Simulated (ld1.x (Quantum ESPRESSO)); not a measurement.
# Pseudopotential generation for Ni: TM, PBEsol

Task: generate the file, and judge it by its errors in other configurations, its logarithmic derivatives, its ghosts and its cutoff.

Program: ld1.x (Quantum ESPRESSO) 7.5. Reference atom: PBEsol, scalar-relativistic, spherical and spin-unpolarised. All values are calculated.

### 1 The atom and the settings

Typed settings, in words:

```json
{"element": "nickel (Ni, Z = 28)", "type": "norm-conserving Troullier–Martins (Kleinman–Bylander form)", "frozen core": "[Ne]", "valence charge": "18", "reference configuration": "3s2 3p6 3d8 4s2 4p0", "partial waves": "3s (bound): rc 0.65 bohr; 3p (bound): rc 1.30 bohr; 3d (bound): rc 1.50 bohr", "occupied shells without a wave": "4s", "local potential": "the d channel", "core correction": "a·sin(br)/r model core, default radius (core density twice the valence density)"}
```

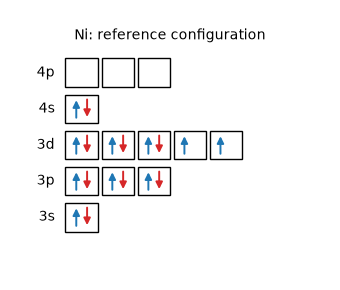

The outer shells as boxes. The arrows follow Hund's rule for the drawing; the calculation itself is spin-unpolarised.

An earlier all-electron run gives the scale for the radii.

All-electron outer shells of the reference configuration (PBEsol, scalar-relativistic, ld1.x):

| shell | level (eV) | outermost node (bohr) | outermost maximum (bohr) |
| --- | --- | --- | --- |
| 2s | -980.86 | 0.07 | 0.21 |
| 2p | -844.17 | – | 0.16 |
| 3s | -110.78 | 0.30 | 0.64 |
| 3p | -71.25 | 0.27 | 0.65 |
| 3d | -8.90 | – | 0.63 |
| 4s | -5.66 | 0.92 | 2.24 |
| 4p | -1.19 | 1.00 | 3.14 |

### 2 Generation

Contents of Ni.in:

```
 &input
   title='Ni', zed=28., rel=1, dft='PBESOL', iswitch=3,
   config='[Ar] 3d8 4s2 4p0',
   nld=3, rlderiv=1.65, eminld=-10.0, emaxld=5.0, deld=0.04
 /
 &inputp
   pseudotype=2, tm=.true., lloc=2,
   nlcc=.true.,
   file_pseudopw='Ni.UPF', file_wfcaegen='ae.wfc', file_wfcncgen='nc.wfc', file_beta='beta', file_chi='chi'
 /
3
3S  1  0   2.00   0.00  0.65  0.65  0.0
3P  2  1   6.00   0.00  1.30  1.30  0.0
3D  3  2   8.00   0.00  1.50  1.50  0.0
 &test
   configts(1)='3s2 3p6 3d8 4s2 4p0'
 /
```

The run is started by

```
$ ld1.x < Ni.in > Ni.out
```

Output in Ni.out (without the banner and most projector matrices):

```text
     Program LD1 v.7.5
     --------------------------- All-electron run ----------------------------

     Ni
     scalar relativistic calculation

     atomic number is 28.00
     dft =PBESOL   lsd =0 sic =0 latt =0  beta=0.20 tr2=1.0E-14
     Exchange-correlation= PBESOL
                           (   1   4  10   8   0   0   0)
     mesh =1195 r(mesh) =  98.77016 a.u. xmin = -7.00 dx = 0.01250
     1 Ry =  13.60569312 eV, c = 137.03599908

     n l     nl                  e(Ry)          e(Ha)          e(eV)
     1 0     1S 1( 2.00)      -603.0081      -301.5041     -8204.3437
     2 0     2S 1( 2.00)       -72.0919       -36.0459      -980.8602
     2 1     2P 1( 6.00)       -62.0452       -31.0226      -844.1684
     3 0     3S 1( 2.00)        -8.1420        -4.0710      -110.7772
     3 1     3P 1( 6.00)        -5.2371        -2.6186       -71.2545
     3 2     3D 1( 8.00)        -0.6542        -0.3271        -8.9004
     4 0     4S 1( 2.00)        -0.4162        -0.2081        -5.6621
     4 1     4P 1( 0.00)        -0.0876        -0.0438        -1.1922

     final scf error:  5.0E-15 reached in  39 iterations

     Etot =   -3038.473244 Ry,   -1519.236622 Ha,  -41340.534516 eV

     Ekin =    3080.334450 Ry,    1540.167225 Ha,   41910.085242 eV
     Encl =   -7295.645835 Ry,   -3647.822917 Ha,  -99262.318363 eV
     Eh   =    1300.641018 Ry,     650.320509 Ha,   17696.122551 eV
     Exc  =    -123.802877 Ry,     -61.901438 Ha,   -1684.423945 eV

     normalization and overlap integrals

     s(1S/1S) =  1.000000  <r> =   0.0541  <r2> =    0.0039  r(max) =   0.0353
     s(2S/2S) =  1.000000  <r> =   0.2451  <r2> =    0.0709  r(max) =   0.2055
     s(2P/2P) =  1.000000  <r> =   0.2154  <r2> =    0.0570  r(max) =   0.1641
     s(3S/3S) =  1.000000  <r> =   0.7406  <r2> =    0.6339  r(max) =   0.6410
     s(3P/3P) =  1.000000  <r> =   0.7790  <r2> =    0.7171  r(max) =   0.6491
     s(3D/3D) =  1.000000  <r> =   1.0113  <r2> =    1.3894  r(max) =   0.6252
     s(4S/4S) =  1.000000  <r> =   2.7945  <r2> =    9.1358  r(max) =   2.2374
     s(4P/4P) =  1.000000  <r> =   4.3319  <r2> =   22.9842  r(max) =   3.1355

     ------------------------ End of All-electron run ------------------------

     --------------------- Generating NC pseudopotential ---------------------

      Generating local pot.: lloc=2, matching radius rcloc =   1.5000

      Computing core charge for nlcc:

       r > 0.35 : true rho core
       r < 0.35 : rho core = a sin(br)/r    a=  64.63  b=   7.53

      Integrated core pseudo-charge :   6.08

      Wfc   3S  rcut= 0.649  Using Troullier-Martins method

      Wfc   3P  rcut= 1.307  Using Troullier-Martins method

     ------------------- End of pseudopotential generation -------------------

     [... the all-electron block is printed once more ...]


     Computing logarithmic derivative in   1.64718

       Warning: n=1, l=0 expected 0 nodes, found 1
       Setting wfc to zero for this iteration
       (This warning will only be printed once per wavefunction)

       Warning: n=2, l=1 expected 0 nodes, found 1
       Setting wfc to zero for this iteration
       (This warning will only be printed once per wavefunction)

     Computing logarithmic derivative in   1.64718
     Computing the partial wave expansion
     R is outside the sphere for l=    0 j= 0.00
     R is outside the sphere for l=    1 j= 0.00
       no projector for channel:   2

     ---------------------- Testing the pseudopotential ----------------------

     Ni
     scalar relativistic calculation

     atomic number is 28.00   valence charge is 18.00
     dft =PBESOL   lsd =0 sic =0 latt =0  beta=0.20 tr2=1.0E-14
     mesh =1195 r(mesh) =  98.77016 xmin = -7.00 dx = 0.01250

     n l     nl             e AE (Ry)        e PS (Ry)    De AE-PS (Ry)
     1 0     3S   1( 2.00)       -8.14198       -8.14233        0.00035
     2 1     3P   1( 6.00)       -5.23711       -5.23711        0.00000
     3 2     3D   1( 8.00)       -0.65417       -0.65417        0.00000
     2 0     4S   1( 2.00)       -0.41616       -0.38238       -0.03377  !
     3 1     4P   1( 0.00)       -0.08762       -0.07523       -0.01239  !

     eps = 5.3E-15  iter = 34

     Etot =   -3038.473244 Ry,   -1519.236622 Ha,  -41340.534516 eV
     Etotps =  -348.328354 Ry,    -174.164177 Ha,   -4739.248693 eV

     Ekin =     171.435981 Ry,      85.717990 Ha,    2332.505346 eV
     Encl =    -803.368744 Ry,    -401.684372 Ha,  -10930.388599 eV
     Ehrt =     287.138391 Ry,     143.569195 Ha,    3906.716827 eV
     Ecxc =     -51.466844 Ry,     -25.733422 Ha,    -700.242090 eV
     (Ecc =     -16.641587 Ry,      -8.320793 Ha,    -226.420324 eV)
     Epseu=      47.932863 Ry,      23.966431 Ha,     652.159823 eV

     ---------------------- End of pseudopotential test ----------------------
```

Wall time 2.8 s (1 thread of Intel Xeon Platinum 8488C, shared host). (Generation and the later configuration tests together.)

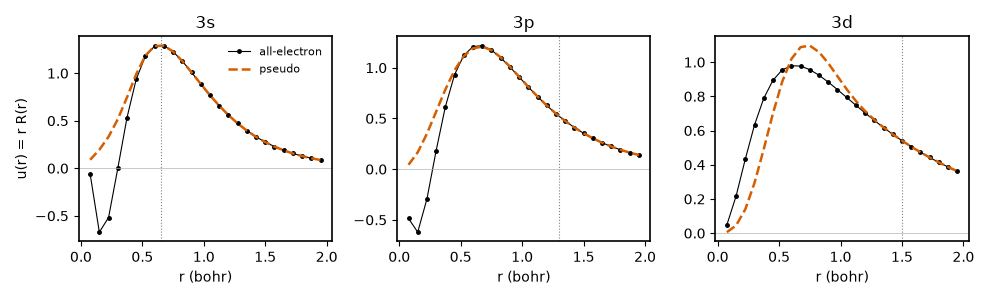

Bound waves of the atom and their pseudo partners (3s, 3p, 3d), with the matching radii dotted. The curves join 26 sampled radii, too few to resolve the innermost nodes.

### 3 Configuration tests

Contents of Ni.test.in:

```
 &input
   title='Ni', zed=28., rel=1, dft='PBESOL', iswitch=2,
   config='[Ar] 3d8 4s2 4p0'
 /
 &test
   file_pseudo='Ni.UPF', nconf=8,
   configts(1)='3s2 3p6 3d8 4s2 4p0',
   configts(2)='3s2 3p6 3d8 4s1 4p0',
   configts(3)='3s2 3p6 3d8 4s0 4p0',
   configts(4)='3s2 3p6 3d7 4s0 4p0',
   configts(5)='3s2 3p6 3d7 4s2 4p1',
   configts(6)='3s2 3p6 3d6 4s0 4p0',
   configts(7)='3s2 3p6 3d9 4s1 4p0',
   configts(8)='3s2 3p6 3d7 4s2 4p0'
 /
```

The run is started by

```
$ ld1.x < Ni.test.in > Ni.test.out
```

Ni.test.out, the pseudopotential blocks, each with the warnings that came before it:

```text
     Warning: n=1, l=0 expected 0 nodes, found 1
     Warning: n=2, l=1 expected 0 nodes, found 1
     ---------------------- Testing the pseudopotential ----------------------

     Ni
     scalar relativistic calculation

     atomic number is 28.00   valence charge is 18.00
     dft =PBESOL   lsd =0 sic =0 latt =0  beta=0.20 tr2=1.0E-14
     mesh =1195 r(mesh) =  98.77016 xmin = -7.00 dx = 0.01250

     n l     nl             e AE (Ry)        e PS (Ry)    De AE-PS (Ry)
     1 0     3S   1( 2.00)       -8.14198       -8.14233        0.00035
     2 1     3P   1( 6.00)       -5.23711       -5.23711        0.00000
     3 2     3D   1( 8.00)       -0.65417       -0.65417        0.00000
     2 0     4S   1( 2.00)       -0.41616       -0.38238       -0.03377  !
     3 1     4P   1( 0.00)       -0.08762       -0.07523       -0.01239  !

     eps = 8.1E-15  iter = 23

     Etot =   -3038.473244 Ry,   -1519.236622 Ha,  -41340.534517 eV
     Etotps =  -348.328355 Ry,    -174.164177 Ha,   -4739.248703 eV

     Ekin =     171.435979 Ry,      85.717990 Ha,    2332.505324 eV
     Encl =    -803.368743 Ry,    -401.684372 Ha,  -10930.388584 eV
     Ehrt =     287.138390 Ry,     143.569195 Ha,    3906.716819 eV
     Ecxc =     -51.466844 Ry,     -25.733422 Ha,    -700.242089 eV
     (Ecc =     -16.641587 Ry,      -8.320793 Ha,    -226.420324 eV)
     Epseu=      47.932863 Ry,      23.966432 Ha,     652.159827 eV

     ---------------------- End of pseudopotential test ----------------------

     ---------------------- Testing the pseudopotential ----------------------

     Ni
     [...]
     n l     nl             e AE (Ry)        e PS (Ry)    De AE-PS (Ry)
     1 0     3S   1( 2.00)       -8.81180       -8.80597       -0.00584  !
     2 1     3P   1( 6.00)       -5.90798       -5.90135       -0.00662  !
     3 2     3D   1( 8.00)       -1.31961       -1.31382       -0.00579  !
     2 0     4S   1( 1.00)       -0.96845       -0.94063       -0.02782  !
     3 1     4P   1( 0.00)       -0.55314       -0.54740       -0.00574  !

     eps = 8.5E-15  iter = 21

     Etot =   -3037.787020 Ry,   -1518.893510 Ha,  -41331.197968 eV
     Etotps =  -347.674195 Ry,    -173.837097 Ha,   -4730.348402 eV
     dEtot_ae =       0.686224 Ry
     dEtot_ps =       0.654160 Ry,   Delta E=       0.032064 Ry

     [...]
     ---------------------- End of pseudopotential test ----------------------

     ---------------------- Testing the pseudopotential ----------------------

     Ni
     [...]
     n l     nl             e AE (Ry)        e PS (Ry)    De AE-PS (Ry)
     1 0     3S   1( 2.00)       -9.58546       -9.57914       -0.00632  !
     2 1     3P   1( 6.00)       -6.68239       -6.67478       -0.00761  !
     3 2     3D   1( 8.00)       -2.08291       -2.07761       -0.00530  !
     2 0     4S   1( 0.00)       -1.57641       -1.57057       -0.00583  !
     3 1     4P   1( 0.00)       -1.08772       -1.10766        0.01993  !

     eps = 2.2E-15  iter = 19

     Etot =   -3036.518386 Ry,   -1518.259193 Ha,  -41313.937317 eV
     Etotps =  -346.423356 Ry,    -173.211678 Ha,   -4713.329869 eV
     dEtot_ae =       1.954858 Ry
     dEtot_ps =       1.904999 Ry,   Delta E=       0.049859 Ry

     [...]
     ---------------------- End of pseudopotential test ----------------------

     ---------------------- Testing the pseudopotential ----------------------

     Ni
     [...]
     n l     nl             e AE (Ry)        e PS (Ry)    De AE-PS (Ry)
     1 0     3S   1( 2.00)      -11.04312      -11.04726        0.00414
     2 1     3P   1( 6.00)       -8.12347       -8.12643        0.00296
     3 2     3D   1( 7.00)       -3.45662       -3.44943       -0.00719  !
     2 0     4S   1( 0.00)       -2.43992       -2.43884       -0.00108
     3 1     4P   1( 0.00)       -1.84973       -1.85786        0.00813  !

     eps = 5.9E-15  iter = 15

     Etot =   -3033.766837 Ry,   -1516.883419 Ha,  -41276.500594 eV
     Etotps =  -343.677199 Ry,    -171.838600 Ha,   -4675.966505 eV
     dEtot_ae =       4.706407 Ry
     dEtot_ps =       4.651156 Ry,   Delta E=       0.055251 Ry

     [...]
     ---------------------- End of pseudopotential test ----------------------

     ---------------------- Testing the pseudopotential ----------------------

     Ni
     [...]
     n l     nl             e AE (Ry)        e PS (Ry)    De AE-PS (Ry)
     1 0     3S   1( 2.00)       -8.75066       -8.77314        0.02247  !
     2 1     3P   1( 6.00)       -5.83227       -5.85435        0.02208  !
     3 2     3D   1( 7.00)       -1.19199       -1.20451        0.01252  !
     2 0     4S   1( 2.00)       -0.59447       -0.55715       -0.03732  !
     3 1     4P   1( 1.00)       -0.19200       -0.16641       -0.02558  !

     eps = 3.2E-15  iter = 24

     Etot =   -3037.695744 Ry,   -1518.847872 Ha,  -41329.956093 eV
     Etotps =  -347.525253 Ry,    -173.762626 Ha,   -4728.321943 eV
     dEtot_ae =       0.777500 Ry
     dEtot_ps =       0.803102 Ry,   Delta E=      -0.025602 Ry

     [...]
     ---------------------- End of pseudopotential test ----------------------

     ---------------------- Testing the pseudopotential ----------------------

     Ni
     [...]
     n l     nl             e AE (Ry)        e PS (Ry)    De AE-PS (Ry)
     1 0     3S   1( 2.00)      -12.69658      -12.70535        0.00876  !
     2 1     3P   1( 6.00)       -9.75639       -9.76438        0.00799  !
     3 2     3D   1( 6.00)       -5.02992       -5.00503       -0.02489  !
     2 0     4S   1( 0.00)       -3.40905       -3.42525        0.01620  !
     3 1     4P   1( 0.00)       -2.72761       -2.71113       -0.01648  !

     eps = 7.7E-15  iter = 19

     Etot =   -3029.539189 Ry,   -1514.769595 Ha,  -41218.980514 eV
     Etotps =  -339.463377 Ry,    -169.731689 Ha,   -4618.634539 eV
     dEtot_ae =       8.934054 Ry
     dEtot_ps =       8.864978 Ry,   Delta E=       0.069077 Ry

     [...]
     ---------------------- End of pseudopotential test ----------------------

     ---------------------- Testing the pseudopotential ----------------------

     Ni
     [...]
     n l     nl             e AE (Ry)        e PS (Ry)    De AE-PS (Ry)
     1 0     3S   1( 2.00)       -7.77052       -7.75789       -0.01264  !
     2 1     3P   1( 6.00)       -4.87533       -4.86223       -0.01309  !
     3 2     3D   1( 9.00)       -0.34286       -0.33468       -0.00819  !
     2 0     4S   1( 1.00)       -0.33024       -0.30467       -0.02558  !
     3 1     4P   1( 0.00)       -0.05116       -0.04648       -0.00468

     eps = 3.9E-15  iter = 37

     Etot =   -3038.591457 Ry,   -1519.295729 Ha,  -41342.142892 eV
     Etotps =  -348.471744 Ry,    -174.235872 Ha,   -4741.199611 eV
     dEtot_ae =      -0.118213 Ry
     dEtot_ps =      -0.143389 Ry,   Delta E=       0.025176 Ry

     [...]
     ---------------------- End of pseudopotential test ----------------------

     ---------------------- Testing the pseudopotential ----------------------

     Ni
     [...]
     n l     nl             e AE (Ry)        e PS (Ry)    De AE-PS (Ry)
     1 0     3S   1( 2.00)       -9.32653       -9.32809        0.00156
     2 1     3P   1( 6.00)       -6.40837       -6.40948        0.00111
     3 2     3D   1( 7.00)       -1.76634       -1.75909       -0.00725  !
     2 0     4S   1( 2.00)       -1.10409       -1.06190       -0.04219  !
     3 1     4P   1( 0.00)       -0.64347       -0.61613       -0.02733  !

     eps = 4.1E-15  iter = 24

     Etot =   -3037.286252 Ry,   -1518.643126 Ha,  -41324.384668 eV
     Etotps =  -347.143443 Ry,    -173.571721 Ha,   -4723.127149 eV
     dEtot_ae =       1.186992 Ry
     dEtot_ps =       1.184912 Ry,   Delta E=       0.002080 Ry

     [...]
     ---------------------- End of pseudopotential test ----------------------
```

Excitation and ionisation energies from 3s2 3p6 3d8 4s2 4p0, with the error of the potential.

```csv
valence configuration,charge,ΔE all-electron (eV),error AE − PS (meV)
3s2 3p6 3d8 4s1 4p0,+1,9.337,+436
3s2 3p6 3d8 4s0 4p0,+2,26.597,+678
3s2 3p6 3d7 4s0 4p0,+3,64.034,+752
3s2 3p6 3d7 4s2 4p1,0,10.578,-348
3s2 3p6 3d6 4s0 4p0,+4,121.554,+940
3s2 3p6 3d9 4s1 4p0,0,-1.608,+343
3s2 3p6 3d7 4s2 4p0,+1,16.150,+28
```

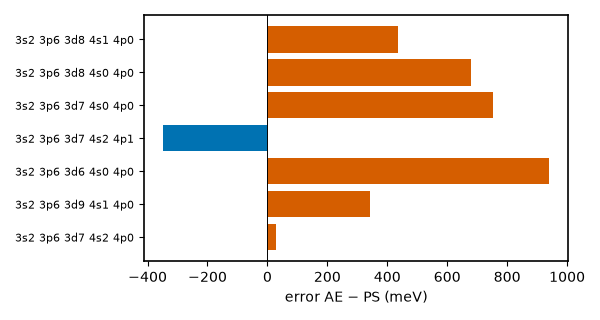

Error of the potential in each test configuration.

### 4 Does it scatter like the atom?

Taken from the files of the generation run. The phase is arctan(r·u′/u) with u = r·R, unwrapped, with energies in Ry. A pole is an energy at which the radial function vanishes at the test radius. The pseudo phase is shifted by a multiple of π to meet the all-electron one at the reference energy. Levels narrower than the energy grid can be missing from the poles. The last column is the largest difference on the grid between −1 and +1 Ry.

| channel | radius (bohr) | reference (Ry) | poles AE | poles PS | window around the reference with phases within 0.05 rad (Ry) | largest difference near zero (rad) |
| --- | --- | --- | --- | --- | --- | --- |
| s | 1.65 | -8.14 | -7.94 | -7.94 | below -1.2 | 0.148 |
| p | 1.65 | -5.24 | -4.92 | -4.92 | below -0.2 | 0.098 |
| d | 1.65 | -0.65 | 0.06 | 0.10 | below 1.8 | 0.026 |

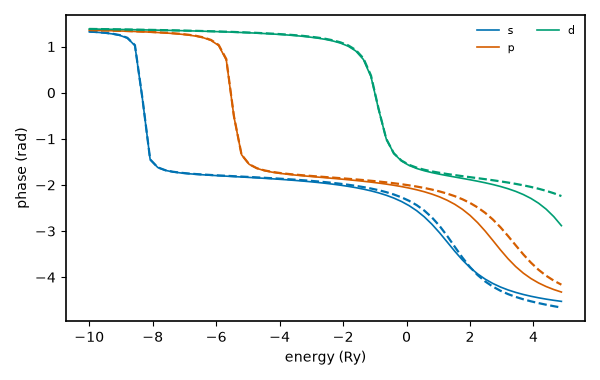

All-electron (solid) and pseudo (dashed) phases against energy.

### 5 Cutoff and ghost test in a Bessel basis

A separate test, outside the generator: the pseudo-atom's Hamiltonian at the reference potential is diagonalised in spherical Bessel functions j_l(qr) that vanish at 20 bohr, with q² up to the cutoff.

All-electron valence levels (Ry): 3s -8.1420, 4s -0.4162, 3p -5.2371, 4p -0.0876, 3d -0.6542. The lowest levels of each channel (Ry) by cutoff; the last column sums, over occupied levels, occupation times the distance from the level at 400 Ry. A positive value at high cutoff is not a bound level.

```
cutoff (Ry)     s #1     s #2     p #1     p #2     d #1    f #1  Σ f·Δε (mRy)
          8  -6.4613  -0.2803  -1.2531   0.0019   0.0638  0.1135       33211.1
         25  -7.5146  -0.3684  -4.2439  -0.0551   0.0634  0.1135       12979.5
         50  -7.7388  -0.3733  -5.1673  -0.0715  -0.1466  0.1135        5301.9
        100  -8.0980  -0.3791  -5.2364  -0.0752  -0.6485  0.1135         141.7
        180  -8.1200  -0.3808  -5.2370  -0.0752  -0.6539  0.1135          47.6
        260  -8.1396  -0.3822  -5.2370  -0.0752  -0.6541  0.1135           4.0
        300  -8.1410  -0.3823  -5.2370  -0.0752  -0.6541  0.1135           1.0
        400  -8.1415  -0.3823  -5.2370  -0.0752  -0.6541  0.1135           0.0
```

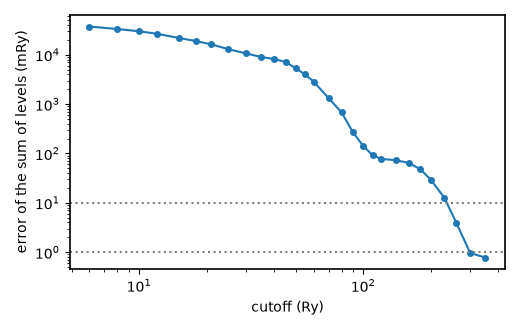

Occupation-weighted error of the valence levels against the cutoff; the dotted lines mark 10 and 1 mRy.

The sum stays within 10 mRy from 260 Ry and within 1 mRy from 300 Ry. The sum leaves out empty levels, which can need more. Ghost test: no level below the all-electron spectrum of its channel (s, p, d, f tested).

### 6 Outcome

| quantity | value |
| --- | --- |
| cutoffs for 10 and 1 mRy, occupied levels | 260 Ry and 300 Ry |
| bound ghosts | none found |
| largest miss of a reference level | 459 meV (4s) |
| largest test error (AE − PS) | +940 meV, for 3s2 3p6 3d6 4s0 4p0 |
| largest phase difference near zero energy, channels read | 0.148 rad |

Already in the reference configuration the 4s level is off by 459 meV; it has no partial wave or projector of its own. The worst unpolarised test, 3s2 3p6 3d6 4s0 4p0, is off by 940 meV on 121.6 eV; by total energies transferability rates as poor. That test lies far up in energy; among those under 40 eV, nearer to bonding, the largest error is 678 meV. By its cutoff, 260 Ry for the looser tolerance, it is very hard. The slowest occupied level is 3s: taken alone it needs 300 Ry to come within 1 mRy, against 200 Ry for 4s. It is free of bound ghosts as far as tested. Of the channels read, s scatters worst near zero energy, by up to 0.15 rad.
